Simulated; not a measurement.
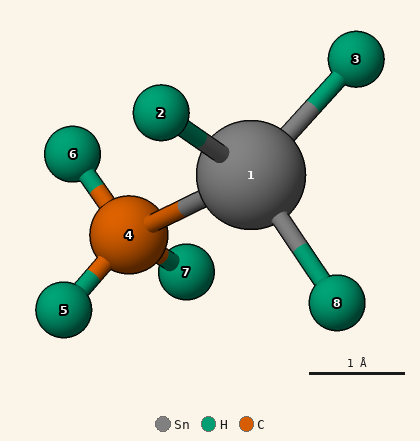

*The starting structure (ball-and-stick view, seen at a tilt; atoms are numbered from 1 in the order of the input). Sticks mark near contacts.*

Bond lengths as drawn: C–H 1.10 Å, C–Sn 2.18 Å and H–Sn 1.73 Å.

Molecular dynamics, with input and output: CH$_{6}$Sn (part 1 of 2)

System: CH$_{6}$Sn.
Method: RKS revPBE/def2-mTZVP.

It belongs to a series of runs on one base structure; here: dynamics from the start. Figures and captions count atoms from 1; the log counts them from 0 in places.

The program's output
```
Engine: dft, aarch64-unknown-linux-gnu
Functional definition: revPBE
  parameter kappa = 1.245
  parameter beta = 0.06672455060314922
  exchange = pbe_x(kappa = kappa, mu = beta*pi^2/3)
  correlation = pbe_c(beta = beta)
825 factors; their error is unknown
mean field evaluation 1: about -6957.9973 eV, gradient 6.1e1 eV
mean field evaluation 2: about -6942.1044 eV, gradient 8.6e1 eV
mean field evaluation 4: about -6966.7275 eV, gradient 3.5e0 eV
mean field evaluation 8: about -6966.7744 eV, gradient 3.4e-2 eV
mean field evaluation 16: about -6966.7403 eV, gradient 1.7e-5 eV
mean field -6966.74033254 eV, -256.0229849948 hartree, gradient 1.8e-5 eV, S^2 0.000000; 0 other end points of the search recorded, 0 dependent functions left out
the calculation of the forces begins
reference -6966.74039744 eV, -256.0229873796 hartree; 17, 17 occupied and 56, 56 virtual orbitals, 825 factors
md step     0: t =     0.00 fs  T =   300.0 K  F+E_penalty+E_count = -6966.74033254 eV  E_kin = 0.232668 eV  conserved = -6966.50766455 eV  (25 SCF iters)
these checks for a lower state are left out or cut short: starts, cluster_reference, orbital_swaps, neighbouring_geometries, increment
825 factors; their error is unknown
mean field -6966.73968759 eV, -256.0229612933 hartree, gradient 2.1e-5 eV, S^2 0.000000; 0 other end points of the search recorded, 0 dependent functions left out
the calculation of the forces begins
reference -6966.73975249 eV, -256.0229636784 hartree; 17, 17 occupied and 56, 56 virtual orbitals, 825 factors
md step     1: t =     0.25 fs  T =   299.2 K  F+E_penalty+E_count = -6966.73968759 eV  E_kin = 0.232024 eV  conserved = -6966.50766358 eV  (29 SCF iters)
[... from here on the SCF iterations and repeated set-up lines of each step are left out, up to the last step ...]
md step     2: t =     0.50 fs  T =   296.8 K  F+E_penalty+E_count = -6966.73785884 eV  E_kin = 0.230198 eV  conserved = -6966.50766046 eV  (29 SCF iters)
md step     3: t =     0.75 fs  T =   293.0 K  F+E_penalty+E_count = -6966.73489674 eV  E_kin = 0.227241 eV  conserved = -6966.50765528 eV  (29 SCF iters)
md step     4: t =     1.00 fs  T =   287.8 K  F+E_penalty+E_count = -6966.73088443 eV  E_kin = 0.223236 eV  conserved = -6966.50764824 eV  (29 SCF iters)
md step     5: t =     1.25 fs  T =   281.5 K  F+E_penalty+E_count = -6966.72593471 eV  E_kin = 0.218295 eV  conserved = -6966.50763960 eV  (29 SCF iters)
md step     6: t =     1.50 fs  T =   274.1 K  F+E_penalty+E_count = -6966.72018582 eV  E_kin = 0.212556 eV  conserved = -6966.50762969 eV  (29 SCF iters)
md step     7: t =     1.75 fs  T =   265.8 K  F+E_penalty+E_count = -6966.71379607 eV  E_kin = 0.206177 eV  conserved = -6966.50761891 eV  (30 SCF iters)
md step     8: t =     2.00 fs  T =   257.0 K  F+E_penalty+E_count = -6966.70693755 eV  E_kin = 0.199330 eV  conserved = -6966.50760769 eV  (29 SCF iters)
md step     9: t =     2.25 fs  T =   247.8 K  F+E_penalty+E_count = -6966.69978906 eV  E_kin = 0.192193 eV  conserved = -6966.50759635 eV  (30 SCF iters)
md step    10: t =     2.50 fs  T =   238.5 K  F+E_penalty+E_count = -6966.69252946 eV  E_kin = 0.184944 eV  conserved = -6966.50758562 eV  (29 SCF iters)
md step    11: t =     2.75 fs  T =   229.2 K  F+E_penalty+E_count = -6966.68532962 eV  E_kin = 0.177754 eV  conserved = -6966.50757579 eV  (29 SCF iters)
md step    12: t =     3.00 fs  T =   220.2 K  F+E_penalty+E_count = -6966.67834622 eV  E_kin = 0.170779 eV  conserved = -6966.50756724 eV  (29 SCF iters)
md step    13: t =     3.25 fs  T =   211.7 K  F+E_penalty+E_count = -6966.67171570 eV  E_kin = 0.164155 eV  conserved = -6966.50756026 eV  (29 SCF iters)
md step    14: t =     3.50 fs  T =   203.7 K  F+E_penalty+E_count = -6966.66554937 eV  E_kin = 0.157994 eV  conserved = -6966.50755508 eV  (29 SCF iters)
md step    15: t =     3.75 fs  T =   196.5 K  F+E_penalty+E_count = -6966.65993002 eV  E_kin = 0.152378 eV  conserved = -6966.50755179 eV  (29 SCF iters)
md step    16: t =     4.00 fs  T =   190.0 K  F+E_penalty+E_count = -6966.65491012 eV  E_kin = 0.147360 eV  conserved = -6966.50755047 eV  (29 SCF iters)
md step    17: t =     4.25 fs  T =   184.3 K  F+E_penalty+E_count = -6966.65051141 eV  E_kin = 0.142960 eV  conserved = -6966.50755094 eV  (44 SCF iters)
md step    18: t =     4.50 fs  T =   179.4 K  F+E_penalty+E_count = -6966.64672646 eV  E_kin = 0.139173 eV  conserved = -6966.50755307 eV  (29 SCF iters)
md step    19: t =     4.75 fs  T =   175.3 K  F+E_penalty+E_count = -6966.64352134 eV  E_kin = 0.135965 eV  conserved = -6966.50755660 eV  (29 SCF iters)
md step    20: t =     5.00 fs  T =   171.8 K  F+E_penalty+E_count = -6966.64083961 eV  E_kin = 0.133278 eV  conserved = -6966.50756122 eV  (29 SCF iters)
md step    21: t =     5.25 fs  T =   169.0 K  F+E_penalty+E_count = -6966.63860718 eV  E_kin = 0.131041 eV  conserved = -6966.50756660 eV  (29 SCF iters)
md step    22: t =     5.50 fs  T =   166.5 K  F+E_penalty+E_count = -6966.63673771 eV  E_kin = 0.129165 eV  conserved = -6966.50757238 eV  (29 SCF iters)
md step    23: t =     5.75 fs  T =   164.5 K  F+E_penalty+E_count = -6966.63513821 eV  E_kin = 0.127560 eV  conserved = -6966.50757820 eV  (30 SCF iters)
md step    24: t =     6.00 fs  T =   162.6 K  F+E_penalty+E_count = -6966.63371460 eV  E_kin = 0.126131 eV  conserved = -6966.50758376 eV  (29 SCF iters)
md step    25: t =     6.25 fs  T =   160.9 K  F+E_penalty+E_count = -6966.63237685 eV  E_kin = 0.124788 eV  conserved = -6966.50758877 eV  (29 SCF iters)
md step    26: t =     6.50 fs  T =   159.2 K  F+E_penalty+E_count = -6966.63104349 eV  E_kin = 0.123450 eV  conserved = -6966.50759300 eV  (29 SCF iters)
md step    27: t =     6.75 fs  T =   157.4 K  F+E_penalty+E_count = -6966.62964546 eV  E_kin = 0.122049 eV  conserved = -6966.50759626 eV  (28 SCF iters)
md step    28: t =     7.00 fs  T =   155.4 K  F+E_penalty+E_count = -6966.62812904 eV  E_kin = 0.120531 eV  conserved = -6966.50759843 eV  (29 SCF iters)
md step    29: t =     7.25 fs  T =   153.3 K  F+E_penalty+E_count = -6966.62645773 eV  E_kin = 0.118858 eV  conserved = -6966.50759924 eV  (29 SCF iters)
md step    30: t =     7.50 fs  T =   150.9 K  F+E_penalty+E_count = -6966.62461419 eV  E_kin = 0.117015 eV  conserved = -6966.50759908 eV  (29 SCF iters)
md step    31: t =     7.75 fs  T =   148.3 K  F+E_penalty+E_count = -6966.62259932 eV  E_kin = 0.115002 eV  conserved = -6966.50759778 eV  (29 SCF iters)
md step    32: t =     8.00 fs  T =   145.5 K  F+E_penalty+E_count = -6966.62043251 eV  E_kin = 0.112837 eV  conserved = -6966.50759543 eV  (29 SCF iters)
md step    33: t =     8.25 fs  T =   142.6 K  F+E_penalty+E_count = -6966.61815013 eV  E_kin = 0.110558 eV  conserved = -6966.50759216 eV  (29 SCF iters)
md step    34: t =     8.50 fs  T =   139.5 K  F+E_penalty+E_count = -6966.61580355 eV  E_kin = 0.108215 eV  conserved = -6966.50758812 eV  (29 SCF iters)
md step    35: t =     8.75 fs  T =   136.5 K  F+E_penalty+E_count = -6966.61345648 eV  E_kin = 0.105873 eV  conserved = -6966.50758353 eV  (29 SCF iters)
md step    36: t =     9.00 fs  T =   133.6 K  F+E_penalty+E_count = -6966.61118181 eV  E_kin = 0.103603 eV  conserved = -6966.50757858 eV  (29 SCF iters)
md step    37: t =     9.25 fs  T =   130.9 K  F+E_penalty+E_count = -6966.60905814 eV  E_kin = 0.101485 eV  conserved = -6966.50757352 eV  (29 SCF iters)
md step    38: t =     9.50 fs  T =   128.4 K  F+E_penalty+E_count = -6966.60716578 eV  E_kin = 0.099597 eV  conserved = -6966.50756857 eV  (29 SCF iters)
md step    39: t =     9.75 fs  T =   126.4 K  F+E_penalty+E_count = -6966.60558291 eV  E_kin = 0.098019 eV  conserved = -6966.50756406 eV  (30 SCF iters)
md step    40: t =    10.00 fs  T =   124.8 K  F+E_penalty+E_count = -6966.60438125 eV  E_kin = 0.096821 eV  conserved = -6966.50756019 eV  (30 SCF iters)
md step    41: t =    10.25 fs  T =   123.9 K  F+E_penalty+E_count = -6966.60362222 eV  E_kin = 0.096065 eV  conserved = -6966.50755720 eV  (29 SCF iters)
md step    42: t =    10.50 fs  T =   123.5 K  F+E_penalty+E_count = -6966.60335331 eV  E_kin = 0.095798 eV  conserved = -6966.50755528 eV  (29 SCF iters)
md step    43: t =    10.75 fs  T =   123.8 K  F+E_penalty+E_count = -6966.60360476 eV  E_kin = 0.096050 eV  conserved = -6966.50755461 eV  (29 SCF iters)
md step    44: t =    11.00 fs  T =   124.9 K  F+E_penalty+E_count = -6966.60438705 eV  E_kin = 0.096832 eV  conserved = -6966.50755529 eV  (29 SCF iters)
md step    45: t =    11.25 fs  T =   126.5 K  F+E_penalty+E_count = -6966.60568899 eV  E_kin = 0.098132 eV  conserved = -6966.50755740 eV  (29 SCF iters)
md step    46: t =    11.50 fs  T =   128.8 K  F+E_penalty+E_count = -6966.60747682 eV  E_kin = 0.099916 eV  conserved = -6966.50756092 eV  (29 SCF iters)
md step    47: t =    11.75 fs  T =   131.7 K  F+E_penalty+E_count = -6966.60969422 eV  E_kin = 0.102128 eV  conserved = -6966.50756581 eV  (29 SCF iters)
md step    48: t =    12.00 fs  T =   135.0 K  F+E_penalty+E_count = -6966.61226335 eV  E_kin = 0.104691 eV  conserved = -6966.50757192 eV  (45 SCF iters)
md step    49: t =    12.25 fs  T =   138.6 K  F+E_penalty+E_count = -6966.61508704 eV  E_kin = 0.107508 eV  conserved = -6966.50757922 eV  (30 SCF iters)
md step    50: t =    12.50 fs  T =   142.4 K  F+E_penalty+E_count = -6966.61805128 eV  E_kin = 0.110464 eV  conserved = -6966.50758718 eV  (30 SCF iters)
md step    51: t =    12.75 fs  T =   146.3 K  F+E_penalty+E_count = -6966.62102989 eV  E_kin = 0.113434 eV  conserved = -6966.50759565 eV  (30 SCF iters)
md step    52: t =    13.00 fs  T =   149.9 K  F+E_penalty+E_count = -6966.62388863 eV  E_kin = 0.116284 eV  conserved = -6966.50760431 eV  (30 SCF iters)
md step    53: t =    13.25 fs  T =   153.3 K  F+E_penalty+E_count = -6966.62649052 eV  E_kin = 0.118878 eV  conserved = -6966.50761281 eV  (29 SCF iters)
md step    54: t =    13.50 fs  T =   156.1 K  F+E_penalty+E_count = -6966.62870132 eV  E_kin = 0.121081 eV  conserved = -6966.50762081 eV  (30 SCF iters)
md step    55: t =    13.75 fs  T =   158.3 K  F+E_penalty+E_count = -6966.63039524 eV  E_kin = 0.122767 eV  conserved = -6966.50762797 eV  (29 SCF iters)
md step    56: t =    14.00 fs  T =   159.7 K  F+E_penalty+E_count = -6966.63146037 eV  E_kin = 0.123826 eV  conserved = -6966.50763391 eV  (30 SCF iters)
md step    57: t =    14.25 fs  T =   160.1 K  F+E_penalty+E_count = -6966.63180402 eV  E_kin = 0.124166 eV  conserved = -6966.50763836 eV  (29 SCF iters)
md step    58: t =    14.50 fs  T =   159.5 K  F+E_penalty+E_count = -6966.63135733 eV  E_kin = 0.123716 eV  conserved = -6966.50764109 eV  (29 SCF iters)
md step    59: t =    14.75 fs  T =   157.9 K  F+E_penalty+E_count = -6966.63007903 eV  E_kin = 0.122437 eV  conserved = -6966.50764192 eV  (29 SCF iters)
md step    60: t =    15.00 fs  T =   155.1 K  F+E_penalty+E_count = -6966.62795836 eV  E_kin = 0.120318 eV  conserved = -6966.50764072 eV  (30 SCF iters)
md step    61: t =    15.25 fs  T =   151.3 K  F+E_penalty+E_count = -6966.62501670 eV  E_kin = 0.117379 eV  conserved = -6966.50763749 eV  (29 SCF iters)
md step    62: t =    15.50 fs  T =   146.6 K  F+E_penalty+E_count = -6966.62130783 eV  E_kin = 0.113676 eV  conserved = -6966.50763212 eV  (30 SCF iters)
md step    63: t =    15.75 fs  T =   140.9 K  F+E_penalty+E_count = -6966.61691747 eV  E_kin = 0.109292 eV  conserved = -6966.50762505 eV  (30 SCF iters)
md step    64: t =    16.00 fs  T =   134.5 K  F+E_penalty+E_count = -6966.61195996 eV  E_kin = 0.104344 eV  conserved = -6966.50761639 eV  (30 SCF iters)
md step    65: t =    16.25 fs  T =   127.6 K  F+E_penalty+E_count = -6966.60657497 eV  E_kin = 0.098969 eV  conserved = -6966.50760645 eV  (30 SCF iters)
md step    66: t =    16.50 fs  T =   120.3 K  F+E_penalty+E_count = -6966.60092221 eV  E_kin = 0.093327 eV  conserved = -6966.50759563 eV  (29 SCF iters)
md step    67: t =    16.75 fs  T =   112.9 K  F+E_penalty+E_count = -6966.59517520 eV  E_kin = 0.087591 eV  conserved = -6966.50758437 eV  (29 SCF iters)
md step    68: t =    17.00 fs  T =   105.7 K  F+E_penalty+E_count = -6966.58951413 eV  E_kin = 0.081941 eV  conserved = -6966.50757315 eV  (29 SCF iters)
md step    69: t =    17.25 fs  T =    98.7 K  F+E_penalty+E_count = -6966.58411835 eV  E_kin = 0.076556 eV  conserved = -6966.50756245 eV  (29 SCF iters)
md step    70: t =    17.50 fs  T =    92.3 K  F+E_penalty+E_count = -6966.57915865 eV  E_kin = 0.071606 eV  conserved = -6966.50755275 eV  (30 SCF iters)
md step    71: t =    17.75 fs  T =    86.7 K  F+E_penalty+E_count = -6966.57478991 eV  E_kin = 0.067245 eV  conserved = -6966.50754445 eV  (29 SCF iters)
md step    72: t =    18.00 fs  T =    82.0 K  F+E_penalty+E_count = -6966.57114454 eV  E_kin = 0.063607 eV  conserved = -6966.50753791 eV  (29 SCF iters)
md step    73: t =    18.25 fs  T =    78.4 K  F+E_penalty+E_count = -6966.56832701 eV  E_kin = 0.060794 eV  conserved = -6966.50753337 eV  (29 SCF iters)
md step    74: t =    18.50 fs  T =    75.9 K  F+E_penalty+E_count = -6966.56640988 eV  E_kin = 0.058879 eV  conserved = -6966.50753099 eV  (29 SCF iters)
md step    75: t =    18.75 fs  T =    74.7 K  F+E_penalty+E_count = -6966.56543146 eV  E_kin = 0.057901 eV  conserved = -6966.50753080 eV  (29 SCF iters)
md step    76: t =    19.00 fs  T =    74.6 K  F+E_penalty+E_count = -6966.56539529 eV  E_kin = 0.057863 eV  conserved = -6966.50753272 eV  (29 SCF iters)
md step    77: t =    19.25 fs  T =    75.7 K  F+E_penalty+E_count = -6966.56627135 eV  E_kin = 0.058735 eV  conserved = -6966.50753656 eV  (29 SCF iters)
md step    78: t =    19.50 fs  T =    78.0 K  F+E_penalty+E_count = -6966.56799896 eV  E_kin = 0.060457 eV  conserved = -6966.50754206 eV  (29 SCF iters)
md step    79: t =    19.75 fs  T =    81.2 K  F+E_penalty+E_count = -6966.57049094 eV  E_kin = 0.062942 eV  conserved = -6966.50754888 eV  (45 SCF iters)
md step    80: t =    20.00 fs  T =    85.2 K  F+E_penalty+E_count = -6966.57363888 eV  E_kin = 0.066082 eV  conserved = -6966.50755666 eV  (29 SCF iters)
md step    81: t =    20.25 fs  T =    89.9 K  F+E_penalty+E_count = -6966.57731915 eV  E_kin = 0.069754 eV  conserved = -6966.50756498 eV  (30 SCF iters)
md step    82: t =    20.50 fs  T =    95.2 K  F+E_penalty+E_count = -6966.58139911 eV  E_kin = 0.073826 eV  conserved = -6966.50757346 eV  (30 SCF iters)
md step    83: t =    20.75 fs  T =   100.8 K  F+E_penalty+E_count = -6966.58574348 eV  E_kin = 0.078162 eV  conserved = -6966.50758172 eV  (29 SCF iters)
md step    84: t =    21.00 fs  T =   106.5 K  F+E_penalty+E_count = -6966.59022015 eV  E_kin = 0.082631 eV  conserved = -6966.50758944 eV  (30 SCF iters)
md step    85: t =    21.25 fs  T =   112.3 K  F+E_penalty+E_count = -6966.59470562 eV  E_kin = 0.087109 eV  conserved = -6966.50759633 eV  (30 SCF iters)
md step    86: t =    21.50 fs  T =   118.0 K  F+E_penalty+E_count = -6966.59908951 eV  E_kin = 0.091487 eV  conserved = -6966.50760215 eV  (29 SCF iters)
md step    87: t =    21.75 fs  T =   123.4 K  F+E_penalty+E_count = -6966.60327828 eV  E_kin = 0.095672 eV  conserved = -6966.50760675 eV  (30 SCF iters)
md step    88: t =    22.00 fs  T =   128.4 K  F+E_penalty+E_count = -6966.60719792 eV  E_kin = 0.099588 eV  conserved = -6966.50761002 eV  (30 SCF iters)
md step    89: t =    22.25 fs  T =   133.0 K  F+E_penalty+E_count = -6966.61079584 eV  E_kin = 0.103184 eV  conserved = -6966.50761204 eV  (30 SCF iters)
md step    90: t =    22.50 fs  T =   137.2 K  F+E_penalty+E_count = -6966.61404103 eV  E_kin = 0.106428 eV  conserved = -6966.50761257 eV  (30 SCF iters)
md step    91: t =    22.75 fs  T =   140.9 K  F+E_penalty+E_count = -6966.61692474 eV  E_kin = 0.109313 eV  conserved = -6966.50761179 eV  (30 SCF iters)
md step    92: t =    23.00 fs  T =   144.2 K  F+E_penalty+E_count = -6966.61945884 eV  E_kin = 0.111849 eV  conserved = -6966.50760983 eV  (30 SCF iters)
md step    93: t =    23.25 fs  T =   147.1 K  F+E_penalty+E_count = -6966.62167411 eV  E_kin = 0.114067 eV  conserved = -6966.50760686 eV  (29 SCF iters)
md step    94: t =    23.50 fs  T =   149.6 K  F+E_penalty+E_count = -6966.62361761 eV  E_kin = 0.116015 eV  conserved = -6966.50760307 eV  (29 SCF iters)
md step    95: t =    23.75 fs  T =   151.8 K  F+E_penalty+E_count = -6966.62534946 eV  E_kin = 0.117751 eV  conserved = -6966.50759869 eV  (30 SCF iters)
md step    96: t =    24.00 fs  T =   153.9 K  F+E_penalty+E_count = -6966.62693908 eV  E_kin = 0.119345 eV  conserved = -6966.50759398 eV  (29 SCF iters)
md step    97: t =    24.25 fs  T =   155.9 K  F+E_penalty+E_count = -6966.62846110 eV  E_kin = 0.120872 eV  conserved = -6966.50758921 eV  (30 SCF iters)
md step    98: t =    24.50 fs  T =   157.8 K  F+E_penalty+E_count = -6966.62999097 eV  E_kin = 0.122406 eV  conserved = -6966.50758466 eV  (29 SCF iters)
md step    99: t =    24.75 fs  T =   159.9 K  F+E_penalty+E_count = -6966.63160053 eV  E_kin = 0.124020 eV  conserved = -6966.50758060 eV  (29 SCF iters)
md step   100: t =    25.00 fs  T =   162.2 K  F+E_penalty+E_count = -6966.63335379 eV  E_kin = 0.125777 eV  conserved = -6966.50757728 eV  (30 SCF iters)
md step   101: t =    25.25 fs  T =   164.7 K  F+E_penalty+E_count = -6966.63530287 eV  E_kin = 0.127728 eV  conserved = -6966.50757491 eV  (30 SCF iters)
md step   102: t =    25.50 fs  T =   167.5 K  F+E_penalty+E_count = -6966.63748464 eV  E_kin = 0.129911 eV  conserved = -6966.50757367 eV  (30 SCF iters)
md step   103: t =    25.75 fs  T =   170.6 K  F+E_penalty+E_count = -6966.63991789 eV  E_kin = 0.132344 eV  conserved = -6966.50757369 eV  (30 SCF iters)
md step   104: t =    26.00 fs  T =   174.1 K  F+E_penalty+E_count = -6966.64260151 eV  E_kin = 0.135026 eV  conserved = -6966.50757501 eV  (29 SCF iters)
md step   105: t =    26.25 fs  T =   177.9 K  F+E_penalty+E_count = -6966.64551350 eV  E_kin = 0.137936 eV  conserved = -6966.50757764 eV  (30 SCF iters)
md step   106: t =    26.50 fs  T =   181.8 K  F+E_penalty+E_count = -6966.64861118 eV  E_kin = 0.141030 eV  conserved = -6966.50758149 eV  (30 SCF iters)
md step   107: t =    26.75 fs  T =   186.0 K  F+E_penalty+E_count = -6966.65183238 eV  E_kin = 0.144246 eV  conserved = -6966.50758644 eV  (29 SCF iters)
md step   108: t =    27.00 fs  T =   190.2 K  F+E_penalty+E_count = -6966.65509772 eV  E_kin = 0.147505 eV  conserved = -6966.50759228 eV  (29 SCF iters)
md step   109: t =    27.25 fs  T =   194.3 K  F+E_penalty+E_count = -6966.65831391 eV  E_kin = 0.150715 eV  conserved = -6966.50759875 eV  (30 SCF iters)
md step   110: t =    27.50 fs  T =   198.3 K  F+E_penalty+E_count = -6966.66137779 eV  E_kin = 0.153772 eV  conserved = -6966.50760556 eV  (45 SCF iters)
md step   111: t =    27.75 fs  T =   201.9 K  F+E_penalty+E_count = -6966.66418111 eV  E_kin = 0.156569 eV  conserved = -6966.50761237 eV  (29 SCF iters)
md step   112: t =    28.00 fs  T =   205.0 K  F+E_penalty+E_count = -6966.66661563 eV  E_kin = 0.158997 eV  conserved = -6966.50761873 eV  (29 SCF iters)
md step   113: t =    28.25 fs  T =   207.5 K  F+E_penalty+E_count = -6966.66857901 eV  E_kin = 0.160954 eV  conserved = -6966.50762452 eV  (30 SCF iters)
md step   114: t =    28.50 fs  T =   209.3 K  F+E_penalty+E_count = -6966.66997953 eV  E_kin = 0.162350 eV  conserved = -6966.50762935 eV  (29 SCF iters)
md step   115: t =    28.75 fs  T =   210.3 K  F+E_penalty+E_count = -6966.67074158 eV  E_kin = 0.163109 eV  conserved = -6966.50763290 eV  (29 SCF iters)
md step   116: t =    29.00 fs  T =   210.4 K  F+E_penalty+E_count = -6966.67081023 eV  E_kin = 0.163175 eV  conserved = -6966.50763494 eV  (29 SCF iters)
md step   117: t =    29.25 fs  T =   209.6 K  F+E_penalty+E_count = -6966.67015499 eV  E_kin = 0.162520 eV  conserved = -6966.50763527 eV  (29 SCF iters)
md step   118: t =    29.50 fs  T =   207.8 K  F+E_penalty+E_count = -6966.66877271 eV  E_kin = 0.161139 eV  conserved = -6966.50763378 eV  (29 SCF iters)
md step   119: t =    29.75 fs  T =   205.1 K  F+E_penalty+E_count = -6966.66668925 eV  E_kin = 0.159059 eV  conserved = -6966.50763045 eV  (30 SCF iters)
md step   120: t =    30.00 fs  T =   201.6 K  F+E_penalty+E_count = -6966.66395990 eV  E_kin = 0.156335 eV  conserved = -6966.50762534 eV  (29 SCF iters)
md step   121: t =    30.25 fs  T =   197.3 K  F+E_penalty+E_count = -6966.66066840 eV  E_kin = 0.153050 eV  conserved = -6966.50761858 eV  (30 SCF iters)
```

The revPBE/def2-mTZVP dynamics run behind this (8 atoms in its input) needed 4.8 min of wall time on one thread of Arm Neoverse V1, with a peak memory of 0.12 GiB. The command was `dft run input.yaml --threads 1 --pin off --max-ram 2048MiB --backend cpu --events-out ev --progress --plain --runs-dir out`. The host was shared, and the program was a development build.
